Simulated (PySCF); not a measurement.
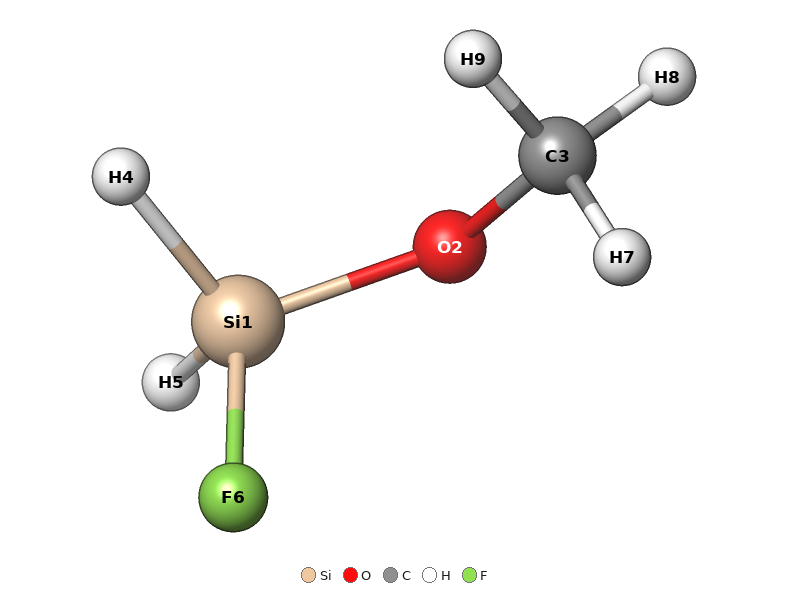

Atoms carry their numbers in the input. Computed geometry: PBE0-D4/def2-TZVP optimisation. No frequency run is at hand to confirm it as a minimum.

Question: What is the geometry at C3?

Answer: C3 has 4 neighbours (O2 at 1.41, H7 at 1.09, H8 at 1.09, H9 at 1.10 Å); the arrangement is tetrahedral.

Question: What is the geometry at Si1?

Answer: Si1 has 4 neighbours (O2 at 1.62, H4 at 1.48, H5 at 1.47, F6 at 1.60 Å); the arrangement is tetrahedral.

Question: How are the neighbours of atom 2 arranged?

Answer: O2 has 2 neighbours (Si1 at 1.62, C3 at 1.41 Å); the arrangement is bent.

Question: What is the dihedral angle F6–Si1–O2–C3?

Answer: 70° in size, that is gauche.

Cost: the PBE0-D4/def2-TZVP relaxation behind this (9 atoms in its input) took 27 s on 4 threads of Arm Neoverse V2. The host was shared with other jobs, which can slow a run.
